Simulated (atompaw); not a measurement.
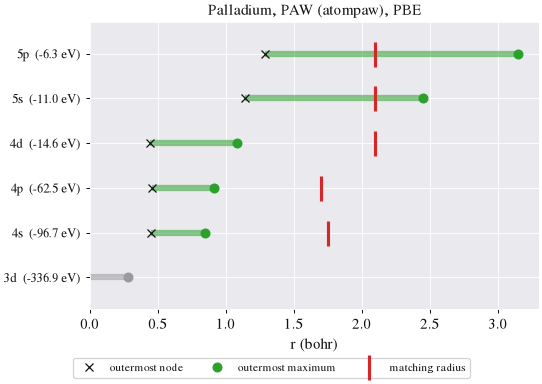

**Figure 1.** Outer shells of the all-electron reference atom: each bar runs from the outermost node (or the nucleus) to the outermost maximum of u(r); the tick is the radius chosen for the pseudo-wave. Shells without a tick have no pseudo-wave of their own. Levels, nodes and maxima are from ld1.x, scalar-relativistic.

- Radii against the shells: 4s: 1.75 bohr, outside the maximum; 4p: 1.70 bohr, outside the maximum; 4d: 2.10 bohr, outside the maximum; 5s: 2.10 bohr, between node and maximum; 5p: 2.10 bohr, between node and maximum.

**Pd: pseudopotential generation**

System: palladium (Pd, Z = 46), core [Ar] 3d10, reference valence 4s2 4p6 4d9 5s0 5p0 (an ion of charge +1), valence charge 18.
Method: PAW (atompaw) potential, PBE, scalar-relativistic, made with atompaw 4.2.0.5.

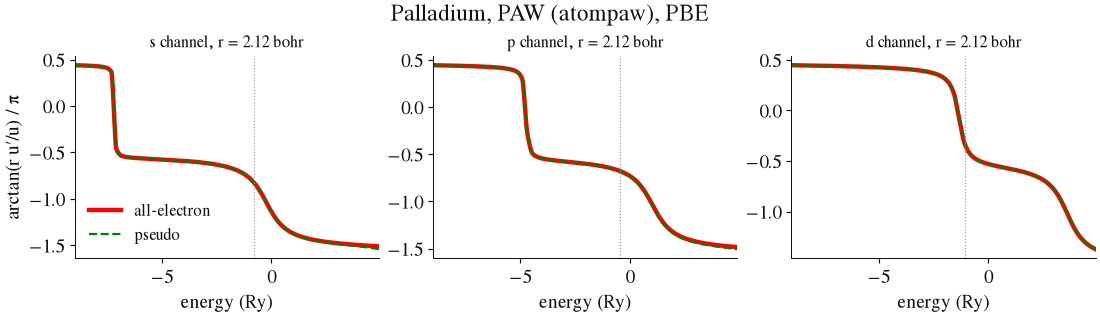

**Figure 2.** Unwrapped phase arctan(r u′/u) in units of π against energy, all-electron (solid) and pseudo (dashed); the pseudo phase is matched to the all-electron one at the reference energy. Here u = r R(r). A near-vertical step is a level narrower than the spacing of the points behind the curves. The dotted line marks the reference energy of the channel.

- Ghost states: the plot shows none: the two phases stay within 0.10 rad of each other in all channels drawn. The separate test gives: no ghost state below the valence levels in the s, p, d, f channels.
- Range over which the phases agree within 0.05 rad: s: up to about 4.2 Ry; p: up to about 3.8 Ry; d: over the whole range drawn.
- First channel to depart above its reference energy: the p channel: its phase error passes 0.05 rad 4.3 Ry above its reference energy, against 5.0 Ry for s.

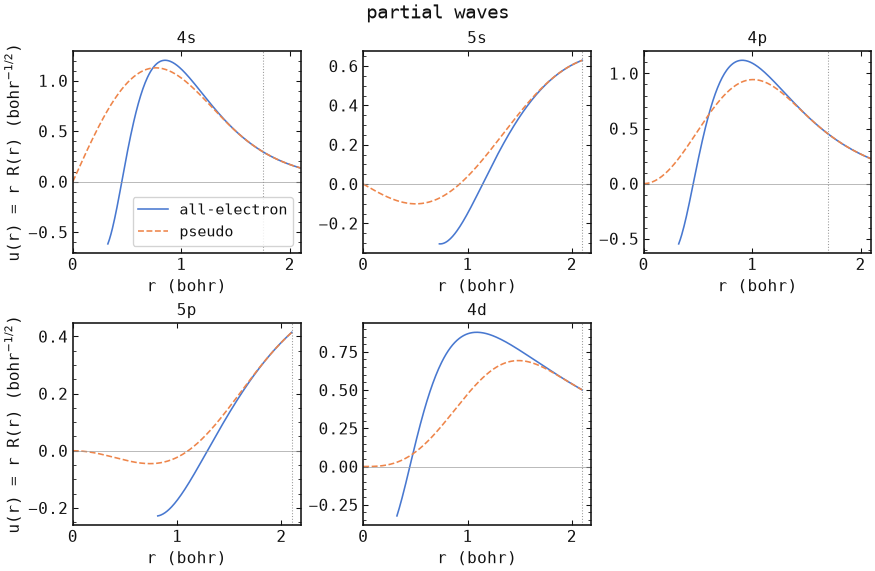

**Figure 3.** Pseudo-waves (dashed) against the all-electron radial functions (solid). Dotted lines mark the matching radii. The innermost oscillations of some all-electron curves aren't drawn. Pseudo-waves: 4s has no node; 5s has a node at about 0.9 bohr; 4p has no node; 5p has a node at about 1.1 bohr; 4d has no node. A node in 5s and 5p is allowed, since a lower shell of the same l is also in the valence.

Input and output of the run follow.

**Input**
```
Pd 46
GGA-PBE scalarrelativistic loggrid 1500 logderivrange -9 5 351
5 5 4 0 0 0
5 0 0
5 1 0
4 2 9
0 0 0
c
c
c
v
v
c
c
v
v
c
v
2
2.10 1.55 1.80 1.25
n
n
y
-0.78
n
custom polynom vanderbiltortho besselshape
3 0.5 troulliermartins
1.75
2.10
1.70
2.10
2.10
2.10
```

The lines that ask for output files, and the closing END, are left off the end of the input.

Command:
```bash
atompaw < Pd.input > Pd.log
```

**Output**
```
 Completed calculations for Pd (AE)

 Exchange-correlation type: GGA, Perdew-Burke-Ernzerhof

 Radial integration grid is logarithmic
 r0 =   1.8796965E-04 h =   8.6466038E-03   n =      1500 rmax =   8.0000000E+01

 Scalar relativistic calculation

 AEatom converged in  24 iterations
   nz     =  46.00
   delta  =       6.896518266999E-17

 All Electron Orbital energies:
  n  l      occupancy      energy
  1  0      2.0000000E+00 -1.7770292E+03
  2  0      2.0000000E+00 -2.6016008E+02
  3  0      2.0000000E+00 -4.7587732E+01
  4  0      2.0000000E+00 -7.1059528E+00
  5  0      0.0000000E+00 -8.1155484E-01
  2  1      6.0000000E+00 -2.3332820E+02
  3  1      6.0000000E+00 -3.8768284E+01
  4  1      6.0000000E+00 -4.5911288E+00
  5  1      0.0000000E+00 -4.5937534E-01
  3  2      1.0000000E+01 -2.4762410E+01
  4  2      9.0000000E+00 -1.0741178E+00

 Total energy
   Total                    :   -10091.11291827768400

 ---
 Completed calculations for Pd (SC)

 Exchange-correlation type: GGA, Perdew-Burke-Ernzerhof

 Radial integration grid is logarithmic
 r0 =   1.8796965E-04 h =   8.6466038E-03   n =      1500 rmax =   8.0000000E+01

 Scalar relativistic calculation

 SCatom converged in   1 iterations
   nz     =  46.00
   delta  =       8.864903748215E-17

 Valence Electron Orbital energies:
  n  l      occupancy      energy
   4  0      2.0000000E+00 -7.1059528E+00
   5  0      0.0000000E+00 -8.1155484E-01
   4  1      6.0000000E+00 -4.5911288E+00
   5  1      0.0000000E+00 -4.5937534E-01
   4  2      9.0000000E+00 -1.0741178E+00

 Total energy
   Total                    :   -10091.11291828241701
   Valence                  :     -511.08372763639466

 PAW parameters:
       lmax =            2
         rc =    2.1177763543851991
        irc =         1080
   rc_shape =    1.5512429318089438
    rc_vloc =    1.8125103782544942
    rc_core =    1.2605020137354161
   Vloc: Norm-conserving Troullier-Martins with l= 3;e=   5.0000E-01
   Projector type: polynomial pseudization + Vanderbilt ortho.
   Bessel compensation charge shape zeroed at   1.5512E+00

 Number of basis functions     6
 No.   n  nodes  l      Energy         Cp coeff         Occ
  1    4    3    0   -0.7105953E+01  0.1188093E+00  0.2000000E+01
  2    5    4    0   -0.8115548E+00  0.4123434E+01  0.0000000E+00
  3    4    2    1   -0.4591129E+01  0.3167177E+00  0.6000000E+01
  4    5    3    1   -0.4593753E+00  0.1249184E+02  0.0000000E+00
  5    4    1    2   -0.1074118E+01 -0.3967256E+02  0.9000000E+01
  6  999    2    2   -0.7800000E+00 -0.3075102E+01  0.0000000E+00

 Eigenvalues of overlap operator (in the basis of projectors):
    1        2.61592199E-01
    2        5.45557980E-01
    3        8.73234904E-01
    4        7.85865669E+01
    5        1.60801816E+03
    6        1.31466410E+04

 Orbital leakage outside PAW augmentation regions
   orb  is_core?  %out_of_sphere
   1 0    T          -0.00
   2 0    T           0.00
   3 0    T           0.00
   4 0    F           0.35
   5 0    F          77.55
   2 1    T           0.00
   3 1    T           0.00
   4 1    F           1.25
   5 1    F          91.66
   3 2    T           0.00
   4 2    F          14.93

 Summary of PAW energies
   Total valence energy     :   -511.08373554560700
   Smooth energy            :     59.12710504871624
   One center               :   -570.21084059432326
   Smooth kinetic           :     49.21456876752352
   Vloc energy              :    -24.41917299957383
   Smooth exch-corr         :    -15.51694218640130
   One-center xc            :   -271.62591323357208
```

**Key numbers**

- outcome: generated
- cutoffs needed: 40 Ry and 60 Ry (the cutoffs, on a coarse ladder, from which the occupation-weighted sum of valence levels, in a spherical-Bessel basis at the reference potential, stays within 10 and 1 mRy of its value at 400 Ry); ghost states and empty shells don't enter this sum
- ghost test: no ghost state below the valence levels in the s, p, d, f channels (spherical-Bessel basis up to 400 Ry, 20 bohr box)
- lowest eigenvalue of the overlap operator S in a Bessel basis (separate test): 0.53 (s channel)
- overlap eigenvalues printed by atompaw (projector basis): 0.262, 0.546, 0.873, 78.6, 1.61e+03, 1.31e+04
- share of each valence orbital outside the PAW sphere: 4s 0 %, 5s 78 %, 4p 1 %, 5p 92 %, 4d 15 %
- range over which the phases arctan(r u′/u) at the test radius agree within 0.05 rad (a looser test near the poles than one of phase shifts): s: up to about 4.2 Ry; p: up to about 3.8 Ry; d: over the whole range computed
- valence energy, all-electron and PAW: −511.0837 and −511.0837 Ry
- hardware: 1 CPU thread, shared host
- wall time: 1.4 s
